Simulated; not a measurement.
# ZrS₂: electron bands by LDA and HSE06

A single layer of ZrS₂ with a hexagonal cell, 2.9 Å from its lowest to its highest nuclei, a = 3.611 Å in the plane. The same cell and path were run with LDA and HSE06. Each set has its zero at its own valence-band top.

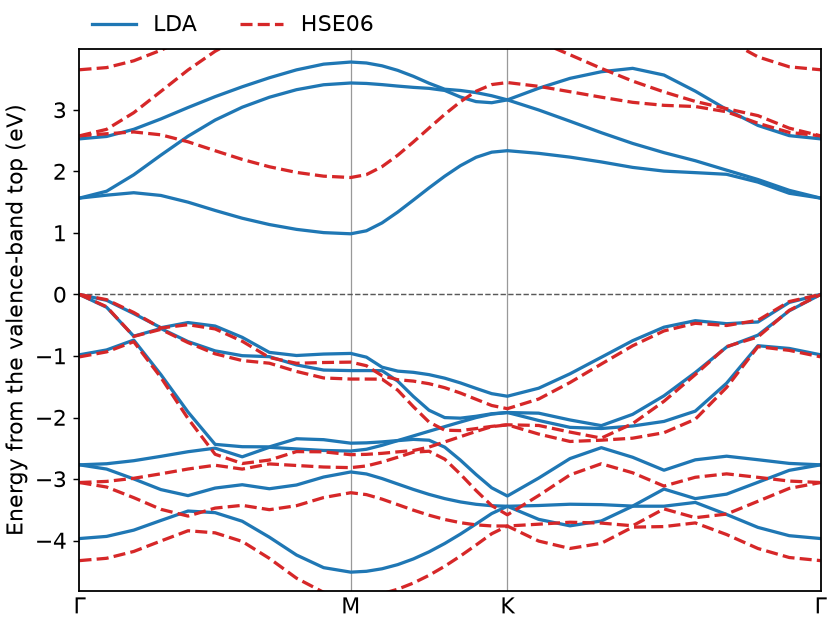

| functional | gap on the path (eV) | smallest vertical gap (eV) | valence top | conduction bottom |
| --- | --- | --- | --- | --- |
| LDA | 0.99 | 1.57 | Γ | M |
| HSE06 | 1.90 | 2.58 | Γ | M |

HSE06 gives the widest gap on this path, 1.90 eV, and LDA the narrowest, 0.99 eV: 0.91 eV apart. Both band edges stay at the same points.

Unless a measurement is named, the values are calculated.

Run times and hardware (SCF and bands, ZrS2, 3 atoms, cutoff 420 eV), all on 12 threads of Intel Xeon 6975P-C (Granite Rapids), shared host:

| level | k-mesh | wall time |
| --- | --- | --- |
| LDA | 12×12×1 | 13 s |
| HSE06 | 6×6×1 | 88 s |
